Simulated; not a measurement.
CH10Si3: molecular dynamics (part 1 of 2)

- system: CH10Si3
- method: RKS PBE-D4/STO-3G

It belongs to a series of runs on one base structure; here: dynamics from the start. Figures and captions count atoms from 1; the log counts them from 0 in places.

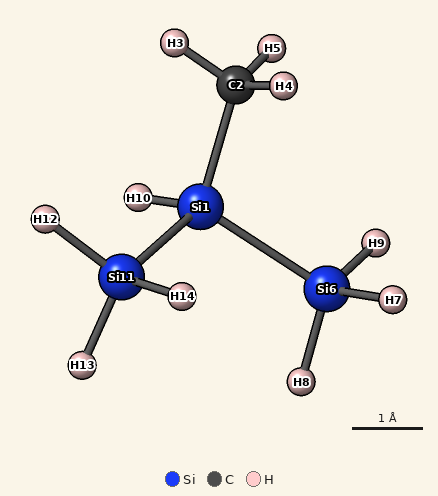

The starting structure (ball-and-stick view, seen at a tilt; atoms are numbered from 1 in the order of the input). Bond lengths as drawn: C–H 1.10 Å, C–Si 1.89 Å, H–Si 1.46 Å and Si–Si 2.26 Å.

Input:
```yaml
crystal:
  periodic: [false, false, false]
  atoms:
    - { symbol: Si, position_ang: [0.002912, -0.03561, 0.073086] }
    - { symbol: C, position_ang: [0.119476, -0.189193, 1.954718] }
    - { symbol: H, position_ang: [-0.882327, -0.252942, 2.412238] }
    - { symbol: H, position_ang: [0.680238, -1.090364, 2.254779] }
    - { symbol: H, position_ang: [0.63139, 0.683201, 2.395024] }
    - { symbol: Si, position_ang: [2.065234, 0.175326, -0.820237] }
    - { symbol: H, position_ang: [2.877917, -1.003161, -0.557576] }
    - { symbol: H, position_ang: [1.999864, 0.34669, -2.264196] }
    - { symbol: H, position_ang: [2.769172, 1.325084, -0.271109] }
    - { symbol: H, position_ang: [-0.749546, 1.182005, -0.212193] }
    - { symbol: Si, position_ang: [-1.131507, -1.788729, -0.78467] }
    - { symbol: H, position_ang: [-2.409403, -1.976338, -0.113189] }
    - { symbol: H, position_ang: [-1.401868, -1.597978, -2.202121] }
    - { symbol: H, position_ang: [-0.378252, -3.026489, -0.647456] }
basis:
  gaussian: { orbitals: STO-3G }
hamiltonian:
  xc: pbe
  dispersion: d4
md:
  timestep: 0.25
  n_steps: 100
  ensemble: nvt_langevin
  temperature: 300.0
  initial_velocities: maxwell_boltzmann
  seed: 961182
  friction: 0.001
```

Run as:
```bash
dft run input.yaml --threads 1 --pin off --max-ram 2048MiB --backend cpu --events-out ev --progress --plain --runs-dir out
```

What the program printed:
```
Engine: dft, aarch64-unknown-linux-gnu
Functional definition: PBE
  parameter kappa = 0.804
  parameter beta = 0.06672455060314922
  exchange = pbe_x(kappa = kappa, mu = beta*pi^2/3)
  correlation = pbe_c(beta = beta)
552 factors; integrals over basis functions are off by at most 1.6e-5 eV
mean field evaluation 1: about -24530.0282 eV, gradient 2.4e1 eV
mean field evaluation 2: about -24529.9606 eV, gradient 2.4e1 eV
mean field evaluation 4: about -24531.9874 eV, gradient 8.0e-1 eV
mean field evaluation 8: about -24531.9038 eV, gradient 6.5e-3 eV
mean field -24531.90380945 eV, -901.5308366758 hartree, gradient 2.2e-5 eV, S^2 0.000000; 0 other end points of the search recorded, 0 dependent functions left out
the calculation of the forces begins
reference -24531.90383629 eV, -901.5308376620 hartree; 29, 29 occupied and 13, 13 virtual orbitals, 552 factors
md step     0: t =     0.00 fs  T =   278.6 K  F+E_penalty+E_count = -24532.24023514 eV  E_kin = 0.504114 eV  (20 SCF iters)
these checks for a lower state are left out or cut short: starts, cluster_reference, orbital_swaps, neighbouring_geometries, increment
552 factors; integrals over basis functions are off by at most 1.6e-5 eV
mean field evaluation 16: about -24531.9008 eV, gradient 2.2e-4 eV
mean field -24531.90079990 eV, -901.5307260767 hartree, gradient 1.1e-5 eV, S^2 0.000000; 0 other end points of the search recorded, 0 dependent functions left out
the calculation of the forces begins
reference -24531.90082678 eV, -901.5307270646 hartree; 29, 29 occupied and 13, 13 virtual orbitals, 552 factors
md step     1: t =     0.25 fs  T =   276.7 K  F+E_penalty+E_count = -24532.23698645 eV  E_kin = 0.500676 eV  (18 SCF iters)
[... from here on the SCF iterations and repeated set-up lines of each step are left out, up to the last step ...]
md step     2: t =     0.50 fs  T =   267.5 K  F+E_penalty+E_count = -24532.22764931 eV  E_kin = 0.484120 eV  (18 SCF iters)
md step     3: t =     0.75 fs  T =   256.7 K  F+E_penalty+E_count = -24532.21306809 eV  E_kin = 0.464523 eV  (18 SCF iters)
md step     4: t =     1.00 fs  T =   247.1 K  F+E_penalty+E_count = -24532.19415433 eV  E_kin = 0.447171 eV  (18 SCF iters)
md step     5: t =     1.25 fs  T =   234.5 K  F+E_penalty+E_count = -24532.17203791 eV  E_kin = 0.424355 eV  (18 SCF iters)
md step     6: t =     1.50 fs  T =   223.6 K  F+E_penalty+E_count = -24532.14803342 eV  E_kin = 0.404608 eV  (18 SCF iters)
md step     7: t =     1.75 fs  T =   211.3 K  F+E_penalty+E_count = -24532.12347857 eV  E_kin = 0.382323 eV  (18 SCF iters)
md step     8: t =     2.00 fs  T =   199.7 K  F+E_penalty+E_count = -24532.09983700 eV  E_kin = 0.361361 eV  (18 SCF iters)
md step     9: t =     2.25 fs  T =   190.1 K  F+E_penalty+E_count = -24532.07819743 eV  E_kin = 0.343949 eV  (15 SCF iters)
md step    10: t =     2.50 fs  T =   180.8 K  F+E_penalty+E_count = -24532.05934086 eV  E_kin = 0.327255 eV  (15 SCF iters)
md step    11: t =     2.75 fs  T =   173.0 K  F+E_penalty+E_count = -24532.04396389 eV  E_kin = 0.313078 eV  (15 SCF iters)
md step    12: t =     3.00 fs  T =   165.1 K  F+E_penalty+E_count = -24532.03254824 eV  E_kin = 0.298772 eV  (15 SCF iters)
md step    13: t =     3.25 fs  T =   163.0 K  F+E_penalty+E_count = -24532.02505242 eV  E_kin = 0.295006 eV  (15 SCF iters)
md step    14: t =     3.50 fs  T =   159.3 K  F+E_penalty+E_count = -24532.02081623 eV  E_kin = 0.288232 eV  (15 SCF iters)
md step    15: t =     3.75 fs  T =   157.8 K  F+E_penalty+E_count = -24532.01926193 eV  E_kin = 0.285483 eV  (15 SCF iters)
md step    16: t =     4.00 fs  T =   160.7 K  F+E_penalty+E_count = -24532.01962461 eV  E_kin = 0.290875 eV  (15 SCF iters)
md step    17: t =     4.25 fs  T =   159.4 K  F+E_penalty+E_count = -24532.02089712 eV  E_kin = 0.288403 eV  (15 SCF iters)
md step    18: t =     4.50 fs  T =   159.9 K  F+E_penalty+E_count = -24532.02243813 eV  E_kin = 0.289449 eV  (15 SCF iters)
md step    19: t =     4.75 fs  T =   161.8 K  F+E_penalty+E_count = -24532.02359299 eV  E_kin = 0.292778 eV  (15 SCF iters)
md step    20: t =     5.00 fs  T =   161.9 K  F+E_penalty+E_count = -24532.02364980 eV  E_kin = 0.293009 eV  (17 SCF iters)
md step    21: t =     5.25 fs  T =   160.1 K  F+E_penalty+E_count = -24532.02206960 eV  E_kin = 0.289692 eV  (17 SCF iters)
md step    22: t =     5.50 fs  T =   158.1 K  F+E_penalty+E_count = -24532.01856292 eV  E_kin = 0.286157 eV  (17 SCF iters)
md step    23: t =     5.75 fs  T =   155.4 K  F+E_penalty+E_count = -24532.01317423 eV  E_kin = 0.281177 eV  (17 SCF iters)
md step    24: t =     6.00 fs  T =   148.8 K  F+E_penalty+E_count = -24532.00597431 eV  E_kin = 0.269252 eV  (21 SCF iters)
md step    25: t =     6.25 fs  T =   142.8 K  F+E_penalty+E_count = -24531.99706360 eV  E_kin = 0.258404 eV  (16 SCF iters)
md step    26: t =     6.50 fs  T =   137.4 K  F+E_penalty+E_count = -24531.98703949 eV  E_kin = 0.248646 eV  (16 SCF iters)
md step    27: t =     6.75 fs  T =   132.8 K  F+E_penalty+E_count = -24531.97640657 eV  E_kin = 0.240250 eV  (17 SCF iters)
md step    28: t =     7.00 fs  T =   125.9 K  F+E_penalty+E_count = -24531.96543043 eV  E_kin = 0.227786 eV  (16 SCF iters)
md step    29: t =     7.25 fs  T =   120.8 K  F+E_penalty+E_count = -24531.95458147 eV  E_kin = 0.218564 eV  (16 SCF iters)
md step    30: t =     7.50 fs  T =   113.5 K  F+E_penalty+E_count = -24531.94463008 eV  E_kin = 0.205371 eV  (16 SCF iters)
md step    31: t =     7.75 fs  T =   107.4 K  F+E_penalty+E_count = -24531.93636221 eV  E_kin = 0.194281 eV  (15 SCF iters)
md step    32: t =     8.00 fs  T =   104.2 K  F+E_penalty+E_count = -24531.93011906 eV  E_kin = 0.188500 eV  (17 SCF iters)
md step    33: t =     8.25 fs  T =   103.3 K  F+E_penalty+E_count = -24531.92591679 eV  E_kin = 0.187024 eV  (16 SCF iters)
md step    34: t =     8.50 fs  T =   102.6 K  F+E_penalty+E_count = -24531.92344374 eV  E_kin = 0.185754 eV  (15 SCF iters)
md step    35: t =     8.75 fs  T =   101.9 K  F+E_penalty+E_count = -24531.92244508 eV  E_kin = 0.184416 eV  (15 SCF iters)
md step    36: t =     9.00 fs  T =   101.8 K  F+E_penalty+E_count = -24531.92258559 eV  E_kin = 0.184291 eV  (15 SCF iters)
md step    37: t =     9.25 fs  T =   100.2 K  F+E_penalty+E_count = -24531.92350089 eV  E_kin = 0.181277 eV  (15 SCF iters)
md step    38: t =     9.50 fs  T =   101.2 K  F+E_penalty+E_count = -24531.92498406 eV  E_kin = 0.183092 eV  (15 SCF iters)
md step    39: t =     9.75 fs  T =   102.6 K  F+E_penalty+E_count = -24531.92668912 eV  E_kin = 0.185695 eV  (15 SCF iters)
md step    40: t =    10.00 fs  T =   104.0 K  F+E_penalty+E_count = -24531.92850351 eV  E_kin = 0.188119 eV  (15 SCF iters)
md step    41: t =    10.25 fs  T =   106.8 K  F+E_penalty+E_count = -24531.93032097 eV  E_kin = 0.193313 eV  (16 SCF iters)
md step    42: t =    10.50 fs  T =   110.6 K  F+E_penalty+E_count = -24531.93234668 eV  E_kin = 0.200153 eV  (15 SCF iters)
md step    43: t =    10.75 fs  T =   113.3 K  F+E_penalty+E_count = -24531.93482037 eV  E_kin = 0.204959 eV  (15 SCF iters)
md step    44: t =    11.00 fs  T =   114.2 K  F+E_penalty+E_count = -24531.93774719 eV  E_kin = 0.206591 eV  (15 SCF iters)
md step    45: t =    11.25 fs  T =   115.9 K  F+E_penalty+E_count = -24531.94132994 eV  E_kin = 0.209712 eV  (16 SCF iters)
md step    46: t =    11.50 fs  T =   118.3 K  F+E_penalty+E_count = -24531.94584999 eV  E_kin = 0.214132 eV  (16 SCF iters)
md step    47: t =    11.75 fs  T =   122.9 K  F+E_penalty+E_count = -24531.95168481 eV  E_kin = 0.222482 eV  (15 SCF iters)
md step    48: t =    12.00 fs  T =   126.3 K  F+E_penalty+E_count = -24531.95872404 eV  E_kin = 0.228548 eV  (15 SCF iters)
md step    49: t =    12.25 fs  T =   133.1 K  F+E_penalty+E_count = -24531.96660347 eV  E_kin = 0.240809 eV  (15 SCF iters)
md step    50: t =    12.50 fs  T =   139.1 K  F+E_penalty+E_count = -24531.97511632 eV  E_kin = 0.251715 eV  (15 SCF iters)
md step    51: t =    12.75 fs  T =   144.2 K  F+E_penalty+E_count = -24531.98384913 eV  E_kin = 0.260982 eV  (21 SCF iters)
md step    52: t =    13.00 fs  T =   150.1 K  F+E_penalty+E_count = -24531.99226282 eV  E_kin = 0.271547 eV  (16 SCF iters)
md step    53: t =    13.25 fs  T =   153.5 K  F+E_penalty+E_count = -24531.99977154 eV  E_kin = 0.277797 eV  (16 SCF iters)
md step    54: t =    13.50 fs  T =   160.9 K  F+E_penalty+E_count = -24532.00576825 eV  E_kin = 0.291172 eV  (18 SCF iters)
md step    55: t =    13.75 fs  T =   162.4 K  F+E_penalty+E_count = -24532.00950868 eV  E_kin = 0.293975 eV  (18 SCF iters)
md step    56: t =    14.00 fs  T =   163.0 K  F+E_penalty+E_count = -24532.01063510 eV  E_kin = 0.294899 eV  (18 SCF iters)
md step    57: t =    14.25 fs  T =   161.3 K  F+E_penalty+E_count = -24532.00913128 eV  E_kin = 0.291848 eV  (18 SCF iters)
md step    58: t =    14.50 fs  T =   157.2 K  F+E_penalty+E_count = -24532.00497195 eV  E_kin = 0.284393 eV  (19 SCF iters)
md step    59: t =    14.75 fs  T =   156.6 K  F+E_penalty+E_count = -24531.99808143 eV  E_kin = 0.283471 eV  (18 SCF iters)
md step    60: t =    15.00 fs  T =   151.0 K  F+E_penalty+E_count = -24531.98880327 eV  E_kin = 0.273172 eV  (18 SCF iters)
md step    61: t =    15.25 fs  T =   146.6 K  F+E_penalty+E_count = -24531.97796022 eV  E_kin = 0.265265 eV  (15 SCF iters)
md step    62: t =    15.50 fs  T =   139.8 K  F+E_penalty+E_count = -24531.96624873 eV  E_kin = 0.253062 eV  (15 SCF iters)
md step    63: t =    15.75 fs  T =   135.6 K  F+E_penalty+E_count = -24531.95472461 eV  E_kin = 0.245410 eV  (15 SCF iters)
md step    64: t =    16.00 fs  T =   127.2 K  F+E_penalty+E_count = -24531.94462819 eV  E_kin = 0.230239 eV  (15 SCF iters)
md step    65: t =    16.25 fs  T =   123.3 K  F+E_penalty+E_count = -24531.93678362 eV  E_kin = 0.223210 eV  (15 SCF iters)
md step    66: t =    16.50 fs  T =   119.2 K  F+E_penalty+E_count = -24531.93197959 eV  E_kin = 0.215750 eV  (15 SCF iters)
md step    67: t =    16.75 fs  T =   119.6 K  F+E_penalty+E_count = -24531.93130258 eV  E_kin = 0.216501 eV  (15 SCF iters)
md step    68: t =    17.00 fs  T =   122.6 K  F+E_penalty+E_count = -24531.93496003 eV  E_kin = 0.221863 eV  (15 SCF iters)
md step    69: t =    17.25 fs  T =   124.9 K  F+E_penalty+E_count = -24531.94278482 eV  E_kin = 0.226013 eV  (15 SCF iters)
md step    70: t =    17.50 fs  T =   131.6 K  F+E_penalty+E_count = -24531.95485899 eV  E_kin = 0.238226 eV  (15 SCF iters)
md step    71: t =    17.75 fs  T =   140.2 K  F+E_penalty+E_count = -24531.97060790 eV  E_kin = 0.253743 eV  (15 SCF iters)
md step    72: t =    18.00 fs  T =   151.8 K  F+E_penalty+E_count = -24531.98893049 eV  E_kin = 0.274731 eV  (15 SCF iters)
md step    73: t =    18.25 fs  T =   163.2 K  F+E_penalty+E_count = -24532.00841941 eV  E_kin = 0.295275 eV  (18 SCF iters)
md step    74: t =    18.50 fs  T =   174.5 K  F+E_penalty+E_count = -24532.02767803 eV  E_kin = 0.315836 eV  (18 SCF iters)
md step    75: t =    18.75 fs  T =   183.8 K  F+E_penalty+E_count = -24532.04534477 eV  E_kin = 0.332575 eV  (18 SCF iters)
md step    76: t =    19.00 fs  T =   191.8 K  F+E_penalty+E_count = -24532.05985980 eV  E_kin = 0.347126 eV  (18 SCF iters)
md step    77: t =    19.25 fs  T =   197.3 K  F+E_penalty+E_count = -24532.06984943 eV  E_kin = 0.357122 eV  (21 SCF iters)
md step    78: t =    19.50 fs  T =   202.3 K  F+E_penalty+E_count = -24532.07447008 eV  E_kin = 0.366124 eV  (19 SCF iters)
md step    79: t =    19.75 fs  T =   200.6 K  F+E_penalty+E_count = -24532.07342016 eV  E_kin = 0.363088 eV  (18 SCF iters)
md step    80: t =    20.00 fs  T =   195.1 K  F+E_penalty+E_count = -24532.06668549 eV  E_kin = 0.353090 eV  (19 SCF iters)
md step    81: t =    20.25 fs  T =   188.3 K  F+E_penalty+E_count = -24532.05459905 eV  E_kin = 0.340670 eV  (18 SCF iters)
md step    82: t =    20.50 fs  T =   180.8 K  F+E_penalty+E_count = -24532.03805799 eV  E_kin = 0.327208 eV  (18 SCF iters)
md step    83: t =    20.75 fs  T =   166.9 K  F+E_penalty+E_count = -24532.01830616 eV  E_kin = 0.301983 eV  (19 SCF iters)
md step    84: t =    21.00 fs  T =   156.5 K  F+E_penalty+E_count = -24531.99708074 eV  E_kin = 0.283145 eV  (17 SCF iters)
md step    85: t =    21.25 fs  T =   142.1 K  F+E_penalty+E_count = -24531.97617195 eV  E_kin = 0.257088 eV  (18 SCF iters)
md step    86: t =    21.50 fs  T =   132.5 K  F+E_penalty+E_count = -24531.95679798 eV  E_kin = 0.239704 eV  (15 SCF iters)
md step    87: t =    21.75 fs  T =   124.3 K  F+E_penalty+E_count = -24531.93984313 eV  E_kin = 0.224901 eV  (15 SCF iters)
md step    88: t =    22.00 fs  T =   117.7 K  F+E_penalty+E_count = -24531.92683602 eV  E_kin = 0.212939 eV  (15 SCF iters)
md step    89: t =    22.25 fs  T =   110.9 K  F+E_penalty+E_count = -24531.91904079 eV  E_kin = 0.200699 eV  (15 SCF iters)
md step    90: t =    22.50 fs  T =   107.3 K  F+E_penalty+E_count = -24531.91687774 eV  E_kin = 0.194221 eV  (15 SCF iters)
md step    91: t =    22.75 fs  T =   106.2 K  F+E_penalty+E_count = -24531.92019996 eV  E_kin = 0.192227 eV  (15 SCF iters)
md step    92: t =    23.00 fs  T =   110.2 K  F+E_penalty+E_count = -24531.92847214 eV  E_kin = 0.199365 eV  (15 SCF iters)
md step    93: t =    23.25 fs  T =   114.2 K  F+E_penalty+E_count = -24531.94046609 eV  E_kin = 0.206713 eV  (15 SCF iters)
md step    94: t =    23.50 fs  T =   123.1 K  F+E_penalty+E_count = -24531.95469805 eV  E_kin = 0.222736 eV  (15 SCF iters)
md step    95: t =    23.75 fs  T =   134.0 K  F+E_penalty+E_count = -24531.97005478 eV  E_kin = 0.242538 eV  (15 SCF iters)
md step    96: t =    24.00 fs  T =   142.4 K  F+E_penalty+E_count = -24531.98548457 eV  E_kin = 0.257674 eV  (18 SCF iters)
md step    97: t =    24.25 fs  T =   152.3 K  F+E_penalty+E_count = -24531.99977933 eV  E_kin = 0.275627 eV  (18 SCF iters)
md step    98: t =    24.50 fs  T =   161.5 K  F+E_penalty+E_count = -24532.01191936 eV  E_kin = 0.292307 eV  (18 SCF iters)
md step    99: t =    24.75 fs  T =   165.7 K  F+E_penalty+E_count = -24532.02125363 eV  E_kin = 0.299937 eV  (17 SCF iters)
these checks for a lower state are left out or cut short: starts, cluster_reference, orbital_swaps, neighbouring_geometries, increment
552 factors; integrals over basis functions are off by at most 1.4e-5 eV
mean field -24531.69097778 eV, -901.5230152560 hartree, gradient 2.5e-5 eV, S^2 0.000000; 0 other end points of the search recorded, 0 dependent functions left out
the calculation of the forces begins
reference -24531.69100446 eV, -901.5230162366 hartree; 29, 29 occupied and 13, 13 virtual orbitals, 552 factors
552 factors; integrals over basis functions are off by at most 1.4e-5 eV
mean field -24531.69097778 eV, -901.5230152560 hartree, gradient 2.5e-5 eV, S^2 0.000000; 1 other end points of the search recorded, 0 dependent functions left out
the calculation of the forces begins
reference -24531.69100446 eV, -901.5230162366 hartree; 29, 29 occupied and 13, 13 virtual orbitals, 552 factors
md step   100: t =    25.00 fs  T =   169.8 K  F+E_penalty+E_count = -24532.02742116 eV  E_kin = 0.307212 eV  (21 SCF iters)
```

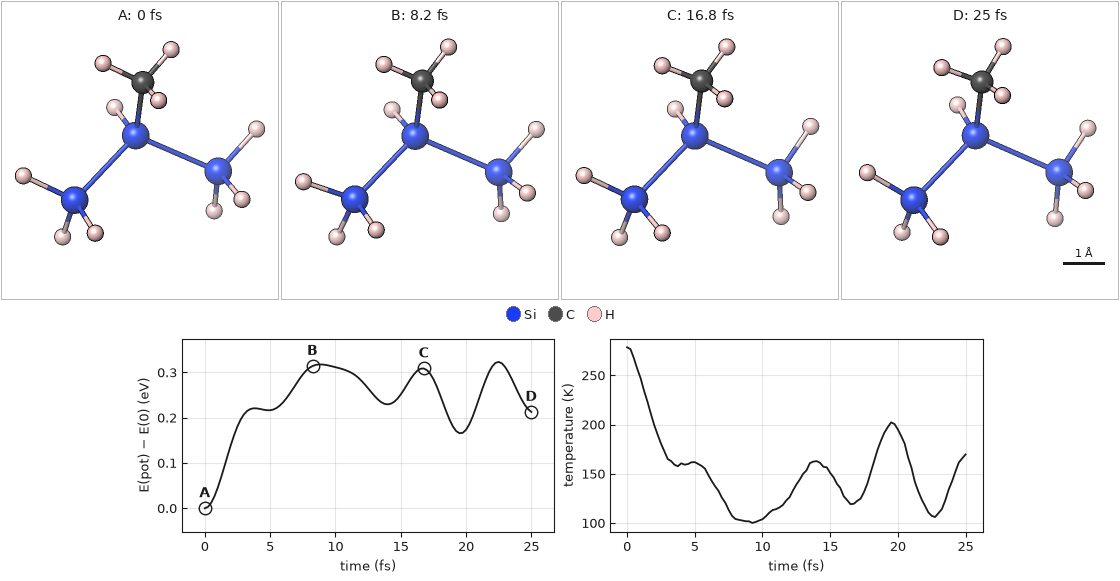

Frames of the molecular dynamics (ball-and-stick, seen at a tilt) above the curves, on which the letters mark them. The trajectory kept here has 101 frames over 25 fs. The temperature starts at 279 K, ranges from 100 to 279 K and averages 149 K over the second half. The potential energy ends 0.213 eV above its first value. After an unweighted best fit of the last frame on the first, the root-mean-square displacement is 0.18 Å, and H8 has moved furthest (0.31 Å).

```
Total energy: -24532.02744784 eV, -901.5353803026 hartree
Atom 0 at     0.004140    -0.046713     0.086677 Å, force     0.588598     0.047092    -0.575852 eV/Å
Atom 1 at     0.049632    -0.160961     1.963642 Å, force     0.021221    -1.123244     0.637440 eV/Å
Atom 2 at    -0.941407    -0.384113     2.399664 Å, force    -0.194202     0.308453    -0.266358 eV/Å
Atom 3 at     0.682600    -0.988042     2.388041 Å, force     0.024448     0.798910    -0.530776 eV/Å
Atom 4 at     0.368705     0.807540     2.361028 Å, force     0.278952     0.125879     0.383955 eV/Å
Atom 5 at     2.121015     0.140828    -0.796272 Å, force    -1.439725     0.028678     0.539824 eV/Å
Atom 6 at     2.938605    -0.921779    -0.272789 Å, force     0.461813    -0.108235     0.138115 eV/Å
Atom 7 at     2.138193     0.056045    -2.240960 Å, force     0.000412     0.031615    -0.181817 eV/Å
Atom 8 at     2.563681     1.454081    -0.384492 Å, force     0.511761     0.101709    -0.023698 eV/Å
Atom 9 at    -0.659639     1.229823    -0.174459 Å, force    -0.100903    -0.136501    -0.093124 eV/Å
Atom 10 at    -1.144537    -1.764390    -0.812221 Å, force     0.924965     0.782737     0.063216 eV/Å
Atom 11 at    -2.334708    -1.941292    -0.033034 Å, force    -0.564444    -0.413107     0.034494 eV/Å
Atom 12 at    -1.399170    -1.461596    -2.198529 Å, force    -0.395583    -0.020888    -0.278317 eV/Å
Atom 13 at    -0.273371    -2.916204    -0.815471 Å, force    -0.117315    -0.423099     0.152896 eV/Å
Dipole moment:    -0.029339    -0.047190     0.007418 e Å
```

Run time: the PBE-D4/STO-3G dynamics run behind this (14 atoms in its input) took 3.4 min on one thread of Arm Neoverse V2, with a peak memory of 0.097 GiB. The host was shared with other jobs. The program was a development build.
